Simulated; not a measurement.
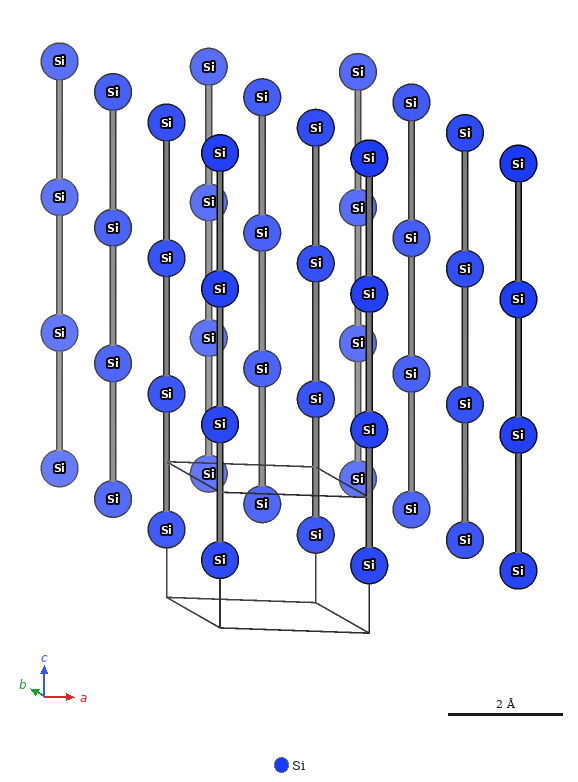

Figure 1. The structure as given in the input (ball-and-stick view of the cell of the calculation, repeated 2 × 3 × 4, seen slightly off an axis). An atom can appear more than once, as a periodic image.

## Si: geometry relaxation

Si (P6/mmm, 1 atom in the cell), computed with DFT PBE, scalar-relativistic, plane waves, PAW, no spin polarisation.

The structure was made by a generator, so it may or may not be a known phase.

Input:
```yaml
crystal:
  lattice:
    - [2.6712946646, 0.0, 0.0]
    - [-1.3356473323, 2.3134090406, 0.0]
    - [0.0, 0.0, 2.455184328]
  atoms:
    - { symbol: Si, position: [0.0, 0.0, 0.5] }
basis:
  ecutwfc: 420
kpoints:
  mp_grid: { grid: [24, 24, 22] }
hamiltonian:
  xc: pbe
scf:
  occupations: { method: gaussian, width: 0.1 }
output:
  forces: true
  stress: true
  eigenvalues: true
  write_density: true
  write_potential: true
  elf: true
  volumetric_format: npy
relax:
  adjacent_minimum: "off"
  f_tol: 0.01
  max_steps: 80
  cell: { stress_tol: 0.05 }
```

Run on 1 thread of Intel Xeon @ 2.50GHz (Skylake/Cascade Lake), 192 GiB of memory available, shared host.

Launched with:
```bash
dft run input.yaml --threads 1 --pin off --max-ram 2560MiB --backend cpu --events-out ev --progress --plain --runs-dir out
```

The program's output:
```
Engine: dft, x86_64-unknown-linux-gnu
Pseudopotentials: kind: paw
Pseudopotential: Si, paw, valence charge 4, recommended cutoff 420 eV (normal), Si.paw
Functional definition: PBE
  parameter kappa = 0.804
  parameter beta = 0.06672455060314922
  exchange = pbe_x(kappa = kappa, mu = beta*pi^2/3)
  correlation = pbe_c(beta = beta)
Crystal: 1 atoms, lattice volume = 15.173 Å³
Basis set: ecut = 420 eV, 279 PW (Γ), exchange–correlation on 36×36×36 points (8 copies of the dense FFT grid, shifted against one another)
Bands: 6, of which v1, the nominal top of the filled ones, is band 2 counted from 1 (1 counted from 0)
Symmetry: 24 space group operations
Space group: P6/mmm (ITA 191), of the structure as read, at distance tolerance 2.5e-5 Å
k-points: 732 of 12672
Non-local potential: Si, projectors of the file, l = 0: 2, l = 1: 2, l = 2: 2
PAW form: soft (Blöchl's): semilocal exchange-correlation on the pseudo side does not see the compensation charge
PAW one-centre angular grid: Si, 110 points (default); XC on 64 Gauss nodes
Initial density: superposition of atomic densities (neutral atoms: chi_scale 0, normalization atom), corrected by the library's trained network
Initial wavefunctions: pseudopotential atomic-orbital guess
Functional: x = pbe(κ = 0.804, μ = 0.2195149727645171), c = pbe(β = 0.06672455060314922)
SCF iter   1: F=—  HF=-635.501893 eV  |F-HF|=—  |Δ(HF+E_count)|=         —  Δρ=1.01e-3  dr2=1.00e-4  ethr=1.77e-3  ⟨swp⟩=5.0  Hψ=40990  notcnv=0
preconditioner: auto → none  [metal: Δε(μ)=0.011 eV  Ē_g=13.635 eV  σ=0.100 eV  W_gap=0.06  n_scr=0 (ndim 8)  ℏωp=19.1 eV  f_vac=0.000  D(μ)=0.47/eV (n_scr^D=0)]
SCF iter   2: F=—  HF=-635.501935 eV  |F-HF|=—  |Δ(HF+E_count)|=   4.24e-5  Δρ=4.02e-4  dr2=7.82e-6  ethr=2.51e-6  ⟨swp⟩=1.7  Hψ=10873  notcnv=0
SCF iter   3: F=—  HF=-635.501943 eV  |F-HF|=—  |Δ(HF+E_count)|=   7.84e-6  Δρ=1.15e-4  dr2=5.61e-7  ethr=1.95e-7  ⟨swp⟩=2.0  Hψ=5761  notcnv=0
iter 4 did not close the SCF: its close was put off for the readings that it lacked (scf_convergence_deferred on its scf_iter line)
SCF iter   4: F=-635.501944 eV  HF=-635.501944 eV  |F-HF|=4.03e-10  |Δ(HF+E_count)|=   1.47e-6  Δρ=4.68e-6  dr2=2.19e-9  ethr=1.40e-8  ⟨swp⟩=2.6  Hψ=5728  notcnv=0
iter 5 did not close the SCF: its close was put off for the readings that it lacked (scf_convergence_deferred on its scf_iter line)
SCF iter   5: F=-635.501944 eV  HF=-635.501944 eV  |F-HF|=7.70e-11  |Δ(HF+E_count)|=  7.74e-11  Δρ=1.36e-6  dr2=2.20e-10  ethr=5.48e-11  ⟨swp⟩=2.1  Hψ=5783  notcnv=0
SCF iter   6: F=-635.501944 eV  HF=-635.501944 eV  |F-HF|=2.27e-13  |Δ(HF+E_count)|=  5.14e-11  Δρ=9.39e-8  dr2=1.38e-12  ethr=5.49e-12  ⟨swp⟩=3.4  Hψ=16488  notcnv=0
SCF 1 converged in 6 iterations: F = -635.501944 eV  dr2 = 1.38e-12
  greatest PAW one-centre occupation: 0.652 electrons in one spin orbital (limit 2), on the Si atom at site 0 (counted from 0), in its partial waves of l = 0
relax step   1: F+E_penalty+E_count = -635.50194425 eV  Δ(F+E_penalty+E_count) = +0.000e0 eV  max|allowed force component| = 0.000e0 eV/Å  Δτ_max = 0.0000 Å  P = -0.291 GPa  Ω = 15.173 Å³  (6 SCF iters, accepted)
Crystal: 1 atoms, lattice volume = 15.101 Å³
Initial density: handed on by an earlier stage of this run
Initial wavefunctions: those handed on with the density
iter 1 solved again at ethr=3.28e-6 eV; its pass at ethr=3.10e-3 eV (dr2=1.31e-4 eV) is discarded
SCF iter   1: F=—  HF=-635.503979 eV  |F-HF|=—  |Δ(HF+E_count)|=         —  Δρ=8.65e-4  dr2=1.35e-4  ethr=3.28e-6  ⟨swp⟩=1.5  Hψ=43272  notcnv=0
preconditioner: auto → none  [metal: Δε(μ)=0.018 eV  Ē_g=13.664 eV  σ=0.100 eV  W_gap=0.10  n_scr=0 (ndim 8)  ℏωp=19.1 eV  f_vac=0.000  D(μ)=0.45/eV (n_scr^D=0)]
SCF iter   2: F=—  HF=-635.503929 eV  |F-HF|=—  |Δ(HF+E_count)|=   5.03e-5  Δρ=2.77e-4  dr2=1.32e-5  ethr=3.28e-6  ⟨swp⟩=1.0  Hψ=4393  notcnv=0
SCF iter   3: F=—  HF=-635.503914 eV  |F-HF|=—  |Δ(HF+E_count)|=   1.46e-5  Δρ=1.91e-5  dr2=2.41e-8  ethr=2.50e-9  ⟨swp⟩=6.9  Hψ=30058  notcnv=0
SCF iter   4: F=-635.503914 eV  HF=-635.503914 eV  |F-HF|=6.17e-10  |Δ(HF+E_count)|=   1.46e-8  Δρ=3.17e-6  dr2=1.41e-9  ethr=6.04e-10  ⟨swp⟩=5.0  Hψ=18320  notcnv=0
SCF 2 converged in 4 iterations: F = -635.503914 eV  dr2 = 1.41e-9
relax step   2: F+E_penalty+E_count = -635.50391413 eV  Δ(F+E_penalty+E_count) = -1.970e-3 eV  max|allowed force component| = 0.000e0 eV/Å  Δτ_max = 0.0000 Å  P = +0.114 GPa  Ω = 15.101 Å³  energy of the carried Pulay correction = +1.687e-5 eV  (4 SCF iters, dr2 threshold 1.00e-7 eV, accepted)
Crystal: 1 atoms, lattice volume = 15.139 Å³
Basis set: ecut = 420 eV, 315 PW (Γ), exchange–correlation on 36×36×36 points (8 copies of the dense FFT grid, shifted against one another)
iter 1 solved again at ethr=1.13e-5 eV; its pass at ethr=3.10e-3 eV (dr2=4.52e-4 eV) is discarded
SCF iter   1: F=—  HF=-635.505053 eV  |F-HF|=—  |Δ(HF+E_count)|=         —  Δρ=1.64e-3  dr2=4.64e-4  ethr=1.13e-5  ⟨swp⟩=1.3  Hψ=44111  notcnv=0
preconditioner: auto → none  [metal: Δε(μ)=0.041 eV  Ē_g=13.643 eV  σ=0.100 eV  W_gap=0.23  n_scr=0 (ndim 8)  ℏωp=19.1 eV  f_vac=0.000  D(μ)=0.37/eV (n_scr^D=0)]
SCF iter   2: F=—  HF=-635.504883 eV  |F-HF|=—  |Δ(HF+E_count)|=   1.69e-4  Δρ=5.43e-4  dr2=4.69e-5  ethr=1.13e-5  ⟨swp⟩=1.0  Hψ=4392  notcnv=0
SCF iter   3: F=—  HF=-635.504854 eV  |F-HF|=—  |Δ(HF+E_count)|=   2.92e-5  Δρ=3.93e-5  dr2=1.33e-7  ethr=1.17e-6  ⟨swp⟩=1.9  Hψ=5664  notcnv=0
SCF iter   4: F=-635.504854 eV  HF=-635.504854 eV  |F-HF|=4.02e-9  |Δ(HF+E_count)|=   1.45e-8  Δρ=7.69e-6  dr2=8.71e-9  ethr=2.50e-9  ⟨swp⟩=8.3  Hψ=27364  notcnv=0
SCF 3 converged in 4 iterations: F = -635.504854 eV  dr2 = 8.71e-9
  greatest PAW one-centre occupation: 0.653 electrons in one spin orbital (limit 2), on the Si atom at site 0 (counted from 0), in its partial waves of l = 0
relax step   3: F+E_penalty+E_count = -635.50485434 eV  Δ(F+E_penalty+E_count) = -9.402e-4 eV  max|allowed force component| = 0.000e0 eV/Å  Δτ_max = 0.0000 Å  P = -0.274 GPa  Ω = 15.139 Å³  energy of the carried Pulay correction = +1.910e-5 eV  (4 SCF iters, dr2 threshold 1.00e-7 eV, accepted)
Crystal: 1 atoms, lattice volume = 15.094 Å³
iter 1 solved again at ethr=5.74e-7 eV; its pass at ethr=3.10e-3 eV (dr2=2.29e-5 eV) is discarded
SCF iter   1: F=—  HF=-635.504984 eV  |F-HF|=—  |Δ(HF+E_count)|=         —  Δρ=3.88e-4  dr2=2.37e-5  ethr=5.74e-7  ⟨swp⟩=1.3  Hψ=41755  notcnv=0
preconditioner: auto → none  [metal: Δε(μ)=0.012 eV  Ē_g=13.670 eV  σ=0.100 eV  W_gap=0.07  n_scr=0 (ndim 8)  ℏωp=19.1 eV  f_vac=0.000  D(μ)=0.38/eV (n_scr^D=0)]
SCF iter   2: F=—  HF=-635.504963 eV  |F-HF|=—  |Δ(HF+E_count)|=   2.07e-5  Δρ=1.36e-4  dr2=2.58e-6  ethr=5.74e-7  ⟨swp⟩=1.0  Hψ=4392  notcnv=0
SCF iter   3: F=-635.504962 eV  HF=-635.504962 eV  |F-HF|=3.27e-9  |Δ(HF+E_count)|=   8.79e-7  Δρ=1.37e-5  dr2=1.85e-8  ethr=2.50e-9  ⟨swp⟩=5.6  Hψ=20136  notcnv=0
SCF 4 converged in 3 iterations: F = -635.504962 eV  dr2 = 1.85e-8
relax step   4: F+E_penalty+E_count = -635.50496222 eV  Δ(F+E_penalty+E_count) = -1.079e-4 eV  max|allowed force component| = 0.000e0 eV/Å  Δτ_max = 0.0000 Å  P = +0.065 GPa  Ω = 15.094 Å³  energy of the carried Pulay correction = +2.480e-5 eV  (3 SCF iters, dr2 threshold 1.00e-7 eV, accepted)
Crystal: 1 atoms, lattice volume = 15.104 Å³
iter 1 solved again at ethr=2.74e-9 eV; its pass at ethr=3.10e-3 eV (dr2=1.10e-7 eV) is discarded
SCF iter   1: F=—  HF=-635.504975 eV  |F-HF|=—  |Δ(HF+E_count)|=         —  Δρ=2.63e-5  dr2=1.11e-7  ethr=2.74e-9  ⟨swp⟩=1.5  Hψ=42052  notcnv=0
preconditioner: auto → none  [metal: Δε(μ)=0.011 eV  Ē_g=13.664 eV  σ=0.100 eV  W_gap=0.06  n_scr=0 (ndim 8)  ℏωp=19.1 eV  f_vac=0.000  D(μ)=0.38/eV (n_scr^D=0)]
SCF iter   2: F=-635.504963 eV  HF=-635.504963 eV  |F-HF|=9.37e-9  |Δ(HF+E_count)|=   1.23e-5  Δρ=1.09e-5  dr2=1.73e-8  ethr=5.97e-10  ⟨swp⟩=5.0  Hψ=18321  notcnv=0
SCF 5 converged in 2 iterations: F = -635.504963 eV  dr2 = 1.73e-8
relax step   5: F+E_penalty+E_count = -635.50496284 eV  Δ(F+E_penalty+E_count) = -6.200e-7 eV  max|allowed force component| = 0.000e0 eV/Å  Δτ_max = 0.0000 Å  P = -0.004 GPa  Ω = 15.104 Å³  energy of the carried Pulay correction = +2.328e-5 eV  (2 SCF iters, dr2 threshold 2.39e-8 eV, accepted)
Initial wavefunctions: pseudopotential atomic-orbital guess (no wavefunctions were taken with the density)
iter 1 solved again at ethr=9.28e-8 eV; its pass at ethr=3.10e-3 eV (dr2=3.71e-6 eV) is discarded
SCF iter   1: F=—  HF=-635.504959 eV  |F-HF|=—  |Δ(HF+E_count)|=         —  Δρ=1.60e-5  dr2=1.32e-8  ethr=9.28e-8  ⟨swp⟩=3.0  Hψ=54158  notcnv=0
SCF iter   2: F=—  HF=-635.504946 eV  |F-HF|=—  |Δ(HF+E_count)|=   1.23e-5  Δρ=8.90e-6  dr2=4.19e-9  ethr=3.30e-10  ⟨swp⟩=2.0  Hψ=5876  notcnv=0
SCF iter   3: F=—  HF=-635.504946 eV  |F-HF|=—  |Δ(HF+E_count)|=   8.70e-9  Δρ=2.13e-6  dr2=6.19e-10  ethr=1.05e-10  ⟨swp⟩=2.2  Hψ=5815  notcnv=0
SCF iter   4: F=—  HF=-635.504946 eV  |F-HF|=—  |Δ(HF+E_count)|=  1.36e-10  Δρ=5.75e-7  dr2=4.29e-11  ethr=1.55e-11  ⟨swp⟩=1.0  Hψ=4405  notcnv=0
SCF iter   5: F=-635.504946 eV  HF=-635.504946 eV  |F-HF|=5.68e-13  |Δ(HF+E_count)|=  6.14e-12  Δρ=7.78e-8  dr2=6.16e-13  ethr=1.00e-12  ⟨swp⟩=4.9  Hψ=12403  notcnv=0
SCF 6 converged in 5 iterations: F = -635.504946 eV  dr2 = 6.16e-13
relax step   6: F+E_penalty+E_count = -635.50494648 eV  Δ(F+E_penalty+E_count) = +1.636e-5 eV  max|allowed force component| = 0.000e0 eV/Å  Δτ_max = 0.0000 Å  P = -0.006 GPa  Ω = 15.104 Å³  stress off target by 9.82e-3 GPa  SCF on the basis re-selected at this cell (its energy is not comparable with the rows above)  (5 SCF iters)
```

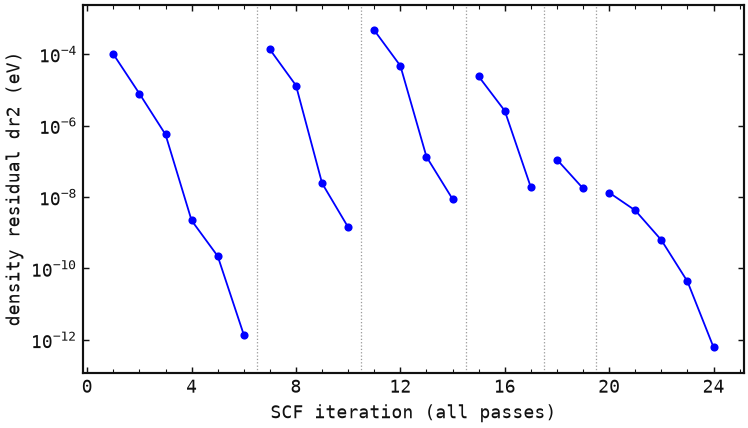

Figure 2. Convergence of the self-consistent field: density residual dr2 against the SCF iteration. The dotted lines part the SCF passes of the relaxation: geometry steps, rejected trials and re-solves on a re-selected basis. The 6 passes take 2 to 6 iterations each, 24 in all.

```
basis re-selected at this cell: Δ(F+E_penalty+E_count) = +1.636e-5 eV, ΔP = -0.002 GPa vs the last step (what re-selecting the basis moved, of the pressure what is left beyond the Pulay correction that the steps carried, after the strain that the cell walked since its last selection, with what the two solves' SCF thresholds leave and, on support functions, any second-order correction that the steps lacked; it is no measure of the basis error at this ecutwfc). This SCF's stress stands 9.82e-3 GPa from its target on what of the cell is left free (relax.cell.stress_tol is 5.00e-2 GPa) and its largest allowed force component is 0.00e0 eV/Å (relax.f_tol is 1.00e-2 eV/Å): within both
SCF converged after 5 iterations
Free energy (F): -635.504946 eV
Harris-Foulkes:  -635.504946 eV  (|F-HF|=5.68e-13)
Internal energy: -635.503046 eV  (E = F + TS)
E sigma→0 (E₀):  -635.503996 eV
Entropy (-TS):   -0.001901 eV (-1.901 meV/atom)
Fermi energy:    9.876716 eV
--- Per-component energies (eV) ---
  E_band       = 17.387122
  E_kinetic    = 40.982425
  E_local      = -1.475297  (includes V_loc(G=0)·N_el)
  E_nonlocal   = 25.413475
  E_hartree    = 1.100182
  E_xc         = -55.818705
  E_vxc        = -47.606716  (∫ρ·V_xc dr)
  E_paw        = -512.393057  (= ΣΔE_a)
  E_vpaw       = -2.127136  (= ΣTr[D̂ρ^β])
  E_aug_tail   = 0.000006  (compensation charges beyond the density's cutoff)
  E_ewald      = -133.312076
  E_smearing   = -0.001901  (= −TS)
  E_closure    = 0.000000  (closes the sum)
  Σ components = -635.504946   (vs F -635.504946, Δ=0.00e0)
--- Forces (eV/Å), atoms counted from 1 ---
  atom   1  Si    -0.00000000     0.00000000     0.00000000
  max |Σ_I F_I| component: 8.22e-33 eV/Å
--- Stress (GPa, compression-positive) ---
       -0.009818       0.000000      -0.000000
       -0.000000      -0.009818       0.000000
       -0.000000       0.000000       0.001164
  P = ⅓ Tr σ = -0.0062 GPa (-0.062 kbar)
--- Band table (eV; the first three rows and the last of 732) ---
  k-point 0: bands = ["-4.0273", "17.3474", "17.7126", "19.8798", "19.8798", "21.9789"]
  k-point 1: bands = ["-3.9798", "15.8602", "19.1789", "19.9172", "19.9172", "22.0172"]
  k-point 2: bands = ["-3.8373", "14.2141", "20.0288", "20.0288", "20.7511", "22.1309"]
  k-point 731: bands = ["8.8086", "9.1158", "9.1158", "10.6275", "13.7260", "13.7260"]
--- Relaxed structure (5 steps of the walk, 5 accepted, 1 SCFs on fresh bases) ---
  F+E_penalty+E_count = -635.50494648 eV   max|allowed force component| = 0.000e0 eV/Å   (the final SCF, on the basis selected at the relaxed cell)
  cell:  # Å, volume = 15.1035 Å³
    - [2.647937958267877, -4.4333793305668013e-32, 0.0]
    - [-1.3239689791339384, 2.2931815395050803, -1.175822106995633e-32]
    - [1.9896067531952764e-36, -1.2478813556040775e-32, 2.4873250383413796]
  atoms:
    - { symbol: Si, position: [1.7105694144590052e-49, 3.4211388289180104e-49, 0.5] }
```

Trajectory as extended XYZ (Å, eV, eV/Å), 6 frames, from step=1 to step=6:
```
1
Lattice="2.6713 0.0000 0.0000 -1.3356 2.3134 0.0000 0.0000 0.0000 2.4552" Properties=species:S:1:pos:R:3:forces:R:3 step=1 energy=-635.50194 pressure_GPa=-0.29
Si    0.0000    0.0000    1.2276    0.0000   0.0000   0.0000
1
Lattice="2.6589 0.0000 0.0000 -1.3294 2.3027 0.0000 0.0000 0.0000 2.4664" Properties=species:S:1:pos:R:3:forces:R:3 step=2 energy=-635.50391 pressure_GPa=0.11
Si    0.0000    0.0000    1.2332    0.0000   0.0000   0.0000
1
Lattice="2.6473 0.0000 0.0000 -1.3236 2.2926 0.0000 0.0000 0.0000 2.4945" Properties=species:S:1:pos:R:3:forces:R:3 step=3 energy=-635.50485 pressure_GPa=-0.27
Si    0.0000    0.0000    1.2472    0.0000   0.0000   0.0000
1
Lattice="2.6475 0.0000 0.0000 -1.3238 2.2928 0.0000 0.0000 0.0000 2.4865" Properties=species:S:1:pos:R:3:forces:R:3 step=4 energy=-635.50496 pressure_GPa=0.07
Si    0.0000    0.0000    1.2433    0.0000   0.0000   0.0000
1
Lattice="2.6479 0.0000 0.0000 -1.3240 2.2932 0.0000 0.0000 0.0000 2.4873" Properties=species:S:1:pos:R:3:forces:R:3 step=5 energy=-635.50496 pressure_GPa=-0.00
Si    0.0000    0.0000    1.2437    0.0000   0.0000   0.0000
1
Lattice="2.6479 0.0000 0.0000 -1.3240 2.2932 0.0000 0.0000 0.0000 2.4873" Properties=species:S:1:pos:R:3:forces:R:3 step=6 energy=-635.50495 pressure_GPa=-0.01
Si    0.0000    0.0000    1.2437    0.0000   0.0000   0.0000
```

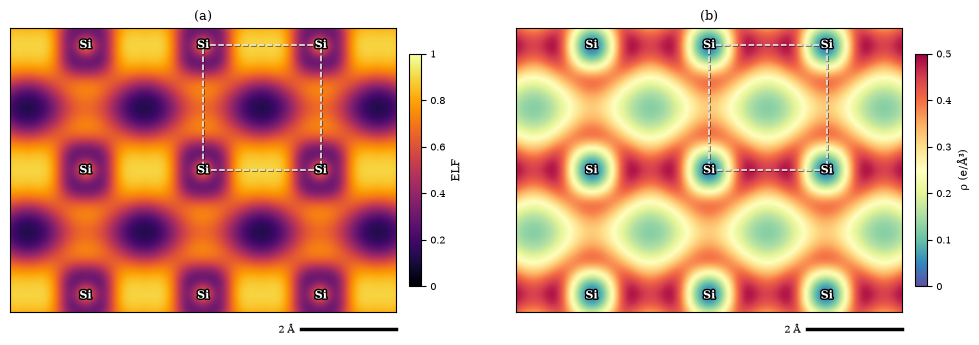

Figure 3. (a) electron localisation function; (b) valence pseudo-density on the (11̄0) plane of the conventional cell. Si–Si (2.49 Å): ρ is about 0.44 e/Å³ halfway, a local maximum along the line; the ELF peaks at about 0.90 between the atoms, which marks a covalent bond. Away from the nuclei the density in this plane falls to 0.13 e/Å³ at its lowest. Core electrons are frozen (PAW), so the fields are smoothed inside the atomic spheres.

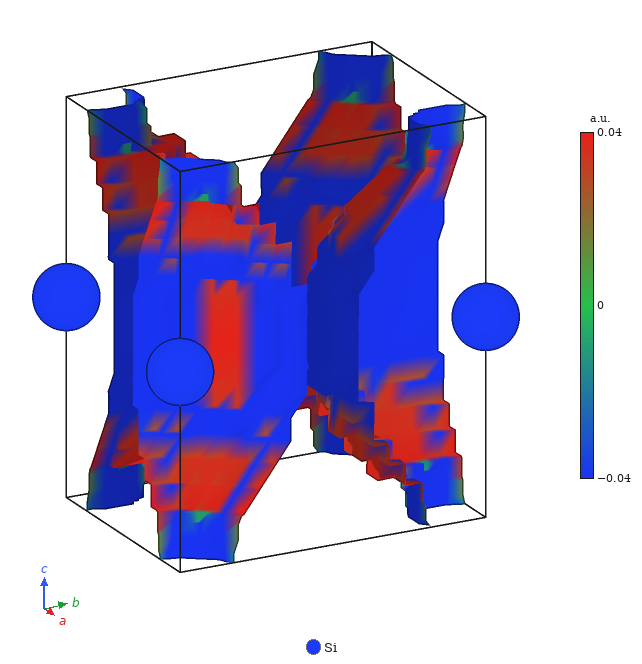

Figure 4. Non-covalent interaction (NCI) plot: the surface where the reduced density gradient is 0.5, for densities under 0.05 a.u., coloured by sign(λ₂)ρ; seen slightly off an axis. The outline is the cell set on symmetry axes.

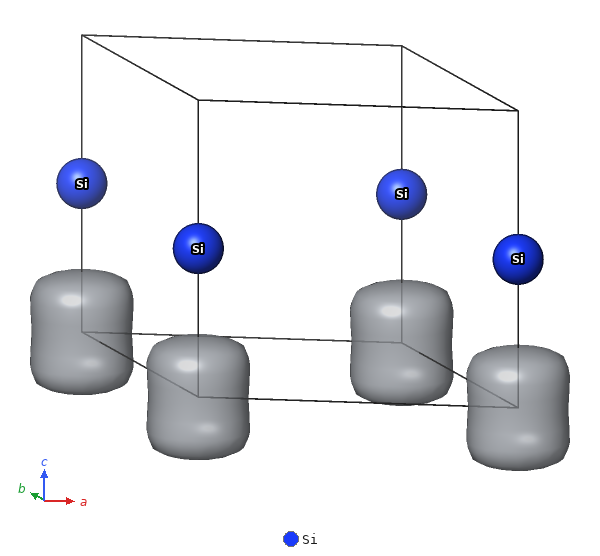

Figure 5. Isosurface of the electron localisation function at 0.8 (grey), seen slightly off an axis. Core shells and regions of very low density are left out. Sticks mark near contacts. The outline is the cell set on symmetry axes.

Key numbers:

- outcome: converged
- space group (tolerance 0.01 Å): P6/mmm (191)
- electrons treated: 4
- free energy: −635.5049 eV
- Fermi energy: 9.877 eV
- gap on the k-point mesh: none (metallic)
- pressure: −0.01 GPa
- final volume: 15.10 Å³
- largest force (length of the vector) at the end: under 0.001 eV/Å
- final cell: a = 2.648 Å, b = 2.648 Å, c = 2.487 Å, α = 90.00°, β = 90.00°, γ = 120.00°
- wall time: 46 s
- peak memory: 0.46 GiB
